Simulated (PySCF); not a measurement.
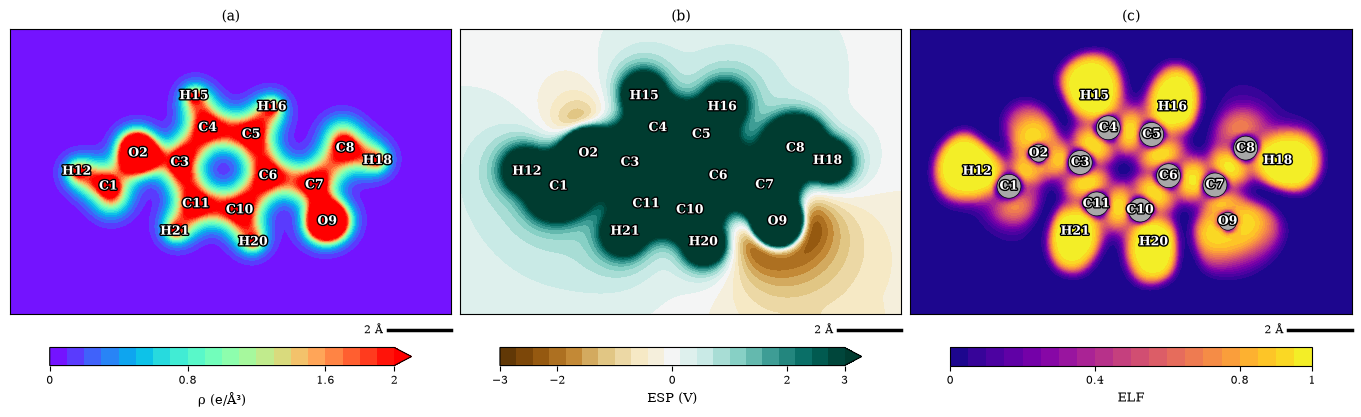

*C$_{9}$H$_{10}$O$_{2}$ (SMILES COc1ccc(C(C)=O)cc1). (a) electron density; (b) molecular electrostatic potential; (c) electron localisation function on the plane of atoms C3, C11 and H21. Grey discs cover the atomic cores in the ELF map.*

Geometry: PBE0-D3(BJ)/def2-SVP.

Level of theory: PBE0/def2-SVPD, SCF density, gas phase (PySCF).

```xyz
21

C     3.8429   -0.2581    0.2463
O     2.7341   -1.0747   -0.0155
C     1.5019   -0.5450    0.0459
C     0.4383   -1.4186   -0.2273
C    -0.8677   -0.9598   -0.1882
C    -1.1518    0.3799    0.1224
C    -2.5334    0.9360    0.1781
C    -3.6946    0.0095   -0.0933
O    -2.7214    2.1067    0.4360
C    -0.0821    1.2403    0.3915
C     1.2335    0.7962    0.3576
H     4.7310   -0.8947    0.1479
H     3.9172    0.5739   -0.4755
H     3.8129    0.1578    1.2684
H     0.6723   -2.4569   -0.4687
H    -1.6769   -1.6602   -0.4047
H    -3.6295   -0.4145   -1.1074
H    -4.6277    0.5767    0.0051
H    -3.7005   -0.8336    0.6146
H    -0.3161    2.2801    0.6305
H     2.0428    1.4943    0.5726
```

### What do the fields say about this system?

- The section cuts through C, O and H sites.
- C–O (1.21 Å): ρ at the midpoint is about 3.3 e/Å³; the ELF peaks at about 0.85 between the atoms (a short, multiple covalent bond).
- C–C (1.38 Å): ρ is about 2.1 e/Å³ halfway; the ELF peaks at about 0.95 between the atoms; a covalent bond.
- C–H (1.09 Å): ρ at the midpoint is about 2 e/Å³; the ELF climbs to about 1 towards the hydrogen, as it does in any bond to H; a covalent bond by its length.
- C–O (1.34 Å): ρ at the midpoint is about 2.4 e/Å³; the ELF peaks at about 0.90 between the atoms: a shared but strongly polarised pair.
- C–O (1.40 Å): ρ at the midpoint is about 2.1 e/Å³, with its minimum of 1.7 e/Å³ about 0.5 Å from C; the ELF peaks at about 0.90 between the atoms: a polar covalent bond.
- The ELF also peaks beside O9 and O2, away from the bonds: lone-pair regions.
- Outside the dense part of the molecule the potential is most negative (−2.4 V) near O9.

The TDDFT PBE0/def2-SVPD run behind this (21 atoms in its input) took 46 s on 2 threads of Intel Xeon 6975P-C, with a peak memory of 1.8 GiB. The host was shared with other jobs, which can slow a run.
